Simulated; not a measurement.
# PH3 (phosphine): methods side by side

PH3: 4 atoms, total charge 0, spin state singlet. As SMILES, `P`. The coordinates come from a PBE0-D4/def2-TZVP relaxation.

```xyz
4

P     0.3460   -0.3265   -0.3328
H     0.6309   -0.0340    1.0270
H    -1.0055   -0.6630   -0.0572
H     0.0287    1.0235   -0.6369
```

Each level gives the energy change with the P1–H4 bond stretched from 1.420 to 1.775 Å (eV). The values are calculated.

```
                     level                    kind  program  value (eV)  less FCI/3-21G  CPU time (all runs)
     HF/3-21G (restricted)            Hartree–Fock  unnamed        0.74           +0.24               0.21 s
 revPBE/3-21G (restricted)                     GGA  unnamed        0.53           +0.03                1.2 s
 r2SCAN/3-21G (restricted)                meta-GGA  unnamed        0.60           +0.10                3.5 s
r2SCAN0/3-21G (restricted)         hybrid meta-GGA  unnamed        0.66           +0.16                3.5 s
wB97M-V/3-21G (restricted)  range-separated hybrid  unnamed        0.66           +0.16                 16 s
 B2PLYP/3-21G (restricted)           double hybrid  unnamed        0.62           +0.12                1.9 s
BCCD(T)/3-21G (restricted)   coupled cluster or CI  unnamed        0.50            0.00               0.32 s
   CCSD/3-21G (restricted)   coupled cluster or CI  unnamed        0.51           +0.01               0.26 s
                 FCI/3-21G      exact in the basis  unnamed        0.50            0.00                  6 s
```

FCI/3-21G is exact within its basis and frozen core, so for wave-function methods in that basis the difference is their error; functionals converge differently with the basis, so for them it is only a difference. The first shape isn't each level's own minimum. The values span 0.50 to 0.74 eV. All rows use very small basis sets, so none should be taken for the real molecule's value. In so small a basis fixed costs decide the times, and correlated methods can beat functionals. CPU times are rough (shared hosts).

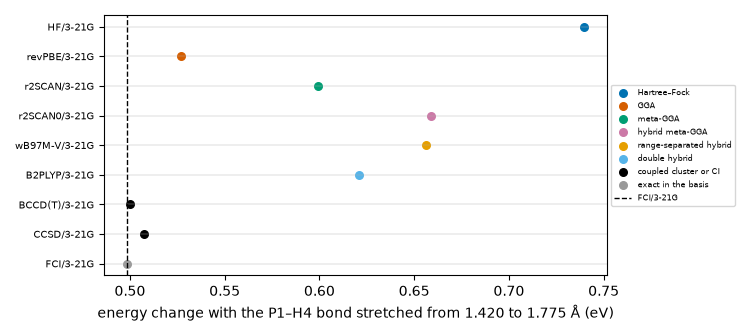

The values of the table, level by level.

Cost: 18 timed runs behind this (inputs of 4 atoms) took 0.1 to 9 s of wall time each (median 0.95 s), on one thread of Arm Neoverse V1. Launch command of the longest: `dft run run.yaml --threads 1 --pin off --max-ram 2610MiB --events-out events.jsonl --progress --plain --runs-dir runs`. The machines were shared, so the times are rough. The program was a development build.
